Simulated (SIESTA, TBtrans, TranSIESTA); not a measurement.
# Green-function transport: ethenedithiolate between two Cu chains, part 5 of 5

Aim: the current through ethenedithiolate between two Cu chains as the bias grows, with the potential solved under bias. The current runs along the third cell vector; the first and last atoms are layers of the leads.

SIESTA 5.4.2, TranSIESTA 5.4.2 and TBtrans 5.4.2; PBE, numerical atomic orbitals (SZP), PseudoDojo norm-conserving files converted to PSML; Green functions with half-infinite leads (the session's first sound run).

So far, transmission at the Fermi level: step 4 (transmission at zero bias) 0.0109; step 6 (bias -0.3 V) 0.0135; step 8 (bias -0.6 V) 0.0123; step 11 (bias -0.9 V) 0.0122.

In doubt: a PseudoDojo file used here is known to give poor structures and forces, which bears on pressures, cells, forces and phonons.

### Step 15. The junction at zero bias

This step: PBE, numerical atomic orbitals (SZP), PseudoDojo norm-conserving files converted to PSML; periodic run of the junction (SIESTA 5.4.2).

System of this step: ethenedithiolate between two Cu chains. The cell holds 18 atoms: 12 Cu, 2 S, 2 H and 2 C. Its edges and angles: a = 9.395 Å, b = 9.000 Å, c = 33.055 Å, α = 90.0°, β = 90.0°, γ = 90.0°. Regions: left electrode layer, 4 atoms (4 Cu); scattering region, 10 atoms (4 Cu, 2 S, 2 H and 2 C); right electrode layer, 4 atoms (4 Cu). Vacuum lies along a and b. The structure's axis is c.

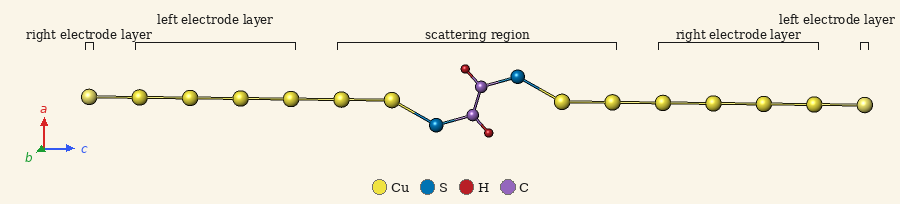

The cell of this step (copper yellow, sulfur blue, hydrogen red, carbon purple). Some periodic images of atoms are drawn too.

Changed here: mesh cutoff 100 Ry, periodic cell. The real-space mesh must resolve the hardest pseudopotential. The electrode was run again at this level first.

Input file DEV.fdf:

```
SystemLabel DEV
NumberOfAtoms 18
NumberOfSpecies 4
%block ChemicalSpeciesLabel
  1 29 Cu
  2 16 S
  3 1 H
  4 6 C
%endblock ChemicalSpeciesLabel
LatticeConstant 1.0 Ang
%block LatticeVectors
  9.394686 0.000000 0.000000
  0.000000 9.000000 0.000000
  0.000000 0.000000 33.055357
%endblock LatticeVectors
AtomicCoordinatesFormat Ang
%block AtomicCoordinatesAndAtomicSpecies
  4.697343 4.500000 1.150000 1
  4.697343 4.500000 3.450000 1
  4.697343 4.500000 5.750000 1
  4.697343 4.500000 8.050000 1
  4.697343 4.500000 10.350000 1
  4.697343 4.500000 12.650000 1
  3.579058 4.500004 14.671272 2
  6.144686 4.500004 15.992797 3
  4.056145 4.500004 16.335130 4
  5.338542 4.500003 16.720227 4
  3.250001 4.500004 17.062561 3
  5.815628 4.500004 18.384086 2
  4.697343 4.500000 20.405357 1
  4.697343 4.500000 22.705357 1
  4.697343 4.500000 25.005357 1
  4.697343 4.500000 27.305357 1
  4.697343 4.500000 29.605357 1
  4.697343 4.500000 31.905357 1
%endblock AtomicCoordinatesAndAtomicSpecies
XC.Functional GGA
XC.Authors PBE
PAO.BasisSize SZP
PAO.EnergyShift 0.01 Ry
PAO.SplitNorm 0.15
Mesh.Cutoff 100 Ry
ElectronicTemperature 300 K
Spin non-polarized
MaxSCFIterations 200
SCF.MustConverge true
SCF.DM.Tolerance 0.0001
SCF.H.Tolerance 0.001 eV
SCF.Mixer.Method Pulay
SCF.Mixer.Weight 0.1
SCF.Mixer.History 10
WriteMullikenPop 1
%block kgrid.MonkhorstPack
  1 0 0 0.0
  0 1 0 0.0
  0 0 5 0.0
%endblock kgrid.MonkhorstPack
%block TS.Elecs
  Left
  Right
%endblock TS.Elecs
%block TS.Elec.Left
  HS ELEC.TSHS
  DM-init bulk
  chemical-potential Left
  semi-inf-direction -A3
  electrode-position 1
  bulk true
  Eta 0.0001 eV
  Out-of-core true
  tbt.Out-of-core false
%endblock TS.Elec.Left
%block TS.Elec.Right
  HS ELEC.TSHS
  DM-init bulk
  chemical-potential Right
  semi-inf-direction +A3
  electrode-position end -1
  bulk true
  Eta 0.0001 eV
  Out-of-core true
  tbt.Out-of-core false
%endblock TS.Elec.Right
%block TS.ChemPots
  Left
  Right
%endblock TS.ChemPots
%block TS.ChemPot.Left
  mu V/2
  contour.eq
    begin
      C-Left
      T-Left
    end
%endblock TS.ChemPot.Left
%block TS.Contour.C-Left
  part circle
  from -130.0 eV + V/2 to -10 kT + V/2
  points 40
  method g-legendre
%endblock TS.Contour.C-Left
%block TS.Contour.T-Left
  part tail
  from prev to inf
  points 10
  method g-fermi
%endblock TS.Contour.T-Left
%block TS.ChemPot.Right
  mu -V/2
  contour.eq
    begin
      C-Right
      T-Right
    end
%endblock TS.ChemPot.Right
%block TS.Contour.C-Right
  part circle
  from -130.0 eV - V/2 to -10 kT - V/2
  points 40
  method g-legendre
%endblock TS.Contour.C-Right
%block TS.Contour.T-Right
  part tail
  from prev to inf
  points 10
  method g-fermi
%endblock TS.Contour.T-Right
TS.Elecs.Neglect.Principal true
TS.Contours.Eq.Pole 2.5 eV
%block TS.Contours.nEq
  neq
%endblock TS.Contours.nEq
%block TS.Contour.nEq.neq
  part line
  from -|V|/2 - 5 kT to |V|/2 + 5 kT
  delta 0.02 eV
  method mid-rule
%endblock TS.Contour.nEq.neq
SaveElectrostaticPotential true
DM.UseSaveDM true
SolutionMethod diagon
TS.HS.Save true
```

Started as:

```bash
$ OMP_NUM_THREADS=1 mpirun -n 2 siesta DEV.fdf > main.v0.scf0.out
```

Log:

```text
[set-up: chosen lines alone; mixer, timer, moment and ruler lines and repeats of a warning are left out throughout]
                           *  WELCOME TO SIESTA  *
reinit: Reading from file DEV.fdf
reinit: System Label: DEV
Semicore shell(s) with  8 electrons included in the valence for Cu
# WARNING: This information might be incomplete!
siesta: System type = chain
initatomlists: Number of atoms, orbitals, and projectors:     18   200   278
redata: Spin configuration                          = none
redata: Mesh Cutoff                                 =   100.0000 Ry
redata: Max. number of SCF Iter                     =      200
Total number of electrons:   250.000000
siesta: k-grid: Number of k-points = 3
Attempting to read DM from file... Failed...
InitMesh: MESH = 60 x 60 x 200 = 720000
InitMesh: Mesh cutoff (required, used) =   100.000   101.176 Ry
[...]
iscf     Eharris(eV)        E_KS(eV)     FreeEng(eV)     dDmax    Ef(eV) dHmax(eV)
   scf:    1   -59494.496078   -61726.252624   -61726.581073  1.177269  2.181588100.061055
   scf:    2   -51082.518062   -59187.318185   -59187.389863  1.818625 -0.761039299.691334
   scf:    3   -61289.991777   -62614.907968   -62614.938401  1.986143 -2.129763 78.521319
   scf:    4   -62464.139937   -62713.784608   -62713.939373  1.035743 -2.485727 44.833318
   scf:    5   -62735.910079   -62780.183810   -62780.310255  0.996878 -3.223708 19.165905
   scf:    6   -62783.751967   -62795.085006   -62795.200067  0.342141 -3.296672 10.637074
   scf:    7   -62799.390749   -62799.834659   -62799.916324  0.264309 -3.342122 12.609864
   scf:    8   -62748.233381   -62793.591524   -62793.744559  0.722827 -2.971990 15.923177
   scf:    9   -62779.668528   -62796.732246   -62796.839433  0.233027 -3.278553 17.223593
   scf:   10   -62806.194934   -62805.565771   -62805.680902  0.141447 -3.323319  6.905080
   scf:   11   -62807.387984   -62806.529209   -62806.638044  0.052747 -3.344854  4.974425
   scf:   12   -62803.315245   -62805.415766   -62805.531050  0.063294 -3.302668  6.402542
   scf:   13   -62800.439030   -62803.187027   -62803.304411  0.041752 -3.257672  8.582266
   scf:   14   -62808.530889   -62806.406650   -62806.513230  0.110790 -3.300723  6.968227
   scf:   15   -62782.814080   -62802.877523   -62802.894440  0.566496 -3.401986  9.256461
   scf:   16   -62807.791184   -62805.621030   -62805.651807  0.102544 -3.331996  6.478595
   scf:   17   -62809.525804   -62807.877594   -62807.927252  0.112942 -3.332854  3.867383
   scf:   18   -62801.632163   -62807.592084   -62807.699441  0.275647 -3.309133  5.231340
   scf:   19   -62809.475785   -62809.033294   -62809.120740  0.063701 -3.358870  1.521282
   scf:   20   -62809.031024   -62809.038204   -62809.127461  0.009081 -3.353182  1.498681
   scf:   21   -62809.235192   -62809.195543   -62809.278292  0.050467 -3.345278  0.327731
   scf:   22   -62809.185878   -62809.194870   -62809.279819  0.007274 -3.335270  0.436255
   scf:   23   -62807.432812   -62808.566266   -62808.665913  0.081175 -3.319803  2.938669
   scf:   24   -62809.291790   -62808.983149   -62809.077299  0.036780 -3.319924  1.649079
   scf:   25   -62809.277309   -62809.183040   -62809.270747  0.036933 -3.316012  0.536386
   scf:   26   -62809.191897   -62809.203045   -62809.286753  0.020297 -3.315049  0.136918
   scf:   27   -62809.204120   -62809.204132   -62809.288561  0.004055 -3.314004  0.060349
   scf:   28   -62809.203713   -62809.204018   -62809.288750  0.001439 -3.313450  0.015208
   scf:   29   -62809.204009   -62809.204023   -62809.288770  0.000273 -3.312568  0.018098
   scf:   30   -62809.204082   -62809.204054   -62809.288774  0.000166 -3.312507  0.017466
   scf:   31   -62809.204130   -62809.204094   -62809.288786  0.000168 -3.312230  0.006409
   scf:   32   -62809.204112   -62809.204103   -62809.288788  0.000053 -3.312273  0.003464
   scf:   33   -62809.204077   -62809.204090   -62809.288789  0.000056 -3.312162  0.002486
   scf:   34   -62809.204088   -62809.204089   -62809.288789  0.000016 -3.312135  0.001978
   scf:   35   -62809.204094   -62809.204092   -62809.288789  0.000027 -3.312138  0.001040
   scf:   36   -62809.204103   -62809.204097   -62809.288789  0.000035 -3.312134  0.000366
SCF Convergence by DM+H criterion
max |DM_out - DM_in|         :     0.0000350269
max |H_out - H_in|      (eV) :     0.0003659876
SCF cycle converged after 36 iterations
[...]
siesta: E_KS(eV) =           -62809.2041
[...]
Max    3.351782    constrained
[...]
siesta: Final energy (eV):
siesta:  Band Struct. =   -8632.900282
siesta:       Kinetic =   29093.067492
siesta:       Hartree =   54627.490781
siesta:         Edftu =       0.000000
siesta:       Eso     =       0.000000
siesta:    Ext. field =       0.000000
siesta:         Exch. =   -7540.605047
siesta:         Corr. =    -398.295293
siesta:     Bulk bias =       0.000000
siesta:   Exch.-corr. =   -7938.900341
siesta:  Ion-electron = -138772.421164
siesta:       Ion-ion =     181.559134
siesta:       Ekinion =       0.000000
siesta: D3 dispersion =       0.000000
siesta:         Total =  -62809.204097
siesta:         Fermi =      -3.312134
siesta: Atomic forces (eV/Ang):
siesta:      1   -0.009783   -0.000000    0.171518
siesta:      2   -0.011769    0.000000    0.260293
siesta:      3    0.014438   -0.000000    0.669154
siesta:      4    0.052136   -0.000000    0.387363
siesta:      5   -0.149079    0.000000   -0.054274
siesta:      6   -0.280514    0.000002    0.899962
siesta:      7   -0.748535    0.000000   -2.562125
siesta:      8    1.940977   -0.000000   -1.935985
siesta:      9   -1.391271   -0.000003   -3.351757
siesta:     10    1.391253   -0.000003    3.351782
siesta:     11   -1.940957   -0.000000    1.935970
siesta:     12    0.748540   -0.000001    2.562097
siesta:     13    0.280507    0.000002   -0.899955
siesta:     14    0.149078    0.000000    0.054285
siesta:     15   -0.052136   -0.000000   -0.387320
siesta:     16   -0.014438   -0.000000   -0.669146
siesta:     17    0.011769    0.000000   -0.260310
siesta:     18    0.009783   -0.000000   -0.171553
siesta: ----------------------------------------
siesta:    Tot   -0.000001   -0.000003   -0.000001
[...]
WARNING: BASIS_ENTHALPY and BASIS_HARRIS_ENTHALPY files are deprecated. They will be removed in future releases.
[...]
Mulliken Atomic Populations:
Atom #   charge [q] valence [e]  Species
     1    -0.003900   19.003900  Cu
     2     0.011851   18.988149  Cu
     3    -0.005161   19.005161  Cu
     4    -0.111046   19.111046  Cu
     5     0.042722   18.957278  Cu
     6     0.239611   18.760389  Cu
     7    -0.024820    6.024820  S
     8     0.177164    0.822836  H
     9    -0.326423    4.326423  C
    10    -0.326423    4.326423  C
    11     0.177164    0.822836  H
    12    -0.024822    6.024822  S
    13     0.239608   18.760392  Cu
    14     0.042718   18.957282  Cu
    15    -0.111044   19.111044  Cu
    16    -0.005155   19.005155  Cu
    17     0.011855   18.988145  Cu
    18    -0.003898   19.003898  Cu
--------------------
 Total    -0.000000
[...]
dhscf: Vacuum level (max, mean) =    1.316283    0.103479 eV
[...]
Job completed
Job completed
```

Wall time 13 s (2 MPI ranks of Arm Neoverse V2, shared host); peak memory 0.41 GiB.

The run finished with changed settings (mesh = 100, negf = false and bias = [0]); it serves as a test.

### Step 16. T(E) at 0 V

This step: PBE, numerical atomic orbitals (SZP), PseudoDojo norm-conserving files converted to PSML; Hamiltonian of the periodic cell between leads' self-energies (TBtrans 5.4.2).

Input file TBT.fdf:

```
TS.Voltage 0 eV
TBT.HS DEV.TSHS
%block TBT.k
  1 0 0 0.0
  0 1 0 0.0
  0 0 1 0.0
%endblock TBT.k
%block TBT.Contour.line
  from -2.0125 eV to 2.0125 eV
  delta 0.025 eV
  method mid-rule
%endblock TBT.Contour.line
TBT.T.Bulk true
TBT.DOS.Gf true
TBT.T.Eig 3
TBT.Elecs.Eta 0.0001 eV
TBT.DOS.A true
TBT.Current.Orb true
%include DEV.fdf
```

Started as:

```bash
$ OMP_NUM_THREADS=1 mpirun -n 2 tbtrans TBT.fdf > main.v0.tbt0.out
```

Log:

```text
[set-up: chosen lines alone; mixer, timer, moment and ruler lines and repeats of a warning are left out throughout]
                           *  WELCOME TO TBtrans  *
reinit: Reading from file TBT.fdf
reinit: System Label: DEV
tbt: Number of transport k-points = 1
tbt: Electronic temperature (reference)             =  300.0000 K
tbt: No applied bias
tbt:           >> Electrodes <<
tbt: >> Left
tbt:   Chemical shift                               =    0.000000 eV
tbt:   Electronic temperature                       =  300.000000 K
tbt:   Electrode self-energy imaginary Eta          =  0.1000E-03 eV
tbt: >> Right
tbt:   Chemical shift                               =    0.000000 eV
tbt:   Electronic temperature                       =  300.000000 K
tbt:   Electrode self-energy imaginary Eta          =  0.1000E-03 eV
ts:              >> TBtrans contour <<
 Left principal cell is perfect!
 Right principal cell is perfect!
Region (10): [A]-device
  [ 5 -- 14 ]
  [ 1 -- 4 ]
  [ 5 -- 6 ]
  [ 15 -- 18 ]
  [ 13 -- 14 ]
Region (4): [TRI] device region
tbt: [memory] sum of electrode and sparse: 604.219 kB
tbt: Estimated file size of DEV.TBT.nc: 3.821 MB
[...]
Currents (ensure entire Fermi function window):
Left -> Right, V [V] / I [A]:  0.00000     V /  0.00000     A
Left -> Right, V [V] / P [W]:  0.00000     V /  0.00000     W
```

It took 2 s on 2 MPI ranks; peak memory 0.22 GiB.

The run finished with changed settings (mesh = 100, negf = false and bias = [0]); it serves as a test.

Side by side:

| quantity | this run | sound run | difference |
| --- | --- | --- | --- |
| transmission at the Fermi level | 0.010975 | 0.010949 | 2.5e-5 |
| open channels of the lead | 0.99953 | 0.99954 | -1.5e-5 |
| conductance (G₀) | 0.10572 | 0.10778 | -0.00206 |
| thermopower (μV/K) | 172.67 | 169.51 | 3.16 |

### Step 17. Outcome

```yaml
conductance_first_run: 0.108 G₀
current_at_minus_0p9_v_first_run: -1.47 μA
```

What this shows: The junction conducts 0.108 G0 at zero bias and carries -1.47 μA at -0.9 V. The junction passes 5.5 % of what the lead's channels allow (their thermal mean is 1.95). A band edge or a sharp feature lies within a few thermal energies of the Fermi level, so the conductance differs from T(E_F), and it and the thermopower move with small shifts of the levels. At -0.9 V the self-consistent current is 0.12 times what the zero-bias transmission gives. The geometry stands as built, unrelaxed; at zero bias the first case bears forces up to 3.6 eV/Å on atoms away from the electrode layers. Semilocal functionals misplace molecular levels, as a rule towards the Fermi level. Under bias the drop is one-sided, so the current's departure from the zero-bias estimate wants care. A band edge of the lead lies within 0.04 eV of the Fermi level in the case first run, so small shifts move those values. In the first case T(E) lies between 0.0065 and 0.40 within 0.08 eV of the Fermi level, so small shifts of the levels move the conductance much. The leads are evenly spaced chains of single atoms, an idealisation: real ones can dimerise or buckle, and some carry moments.

[Logs are printed without paths, hosts, clocks, repeated set-up lines and the standing remarks that a program may print on its own settings, such as how far it seeks lower states.]

[Hosts, paths, dates, database ids (printed as entryN), source tags and the programs' standing remarks are cut or masked in the printed files.]

[The hand estimate by Mott's formula is printed only where it lies within 25 % of the full integral.]
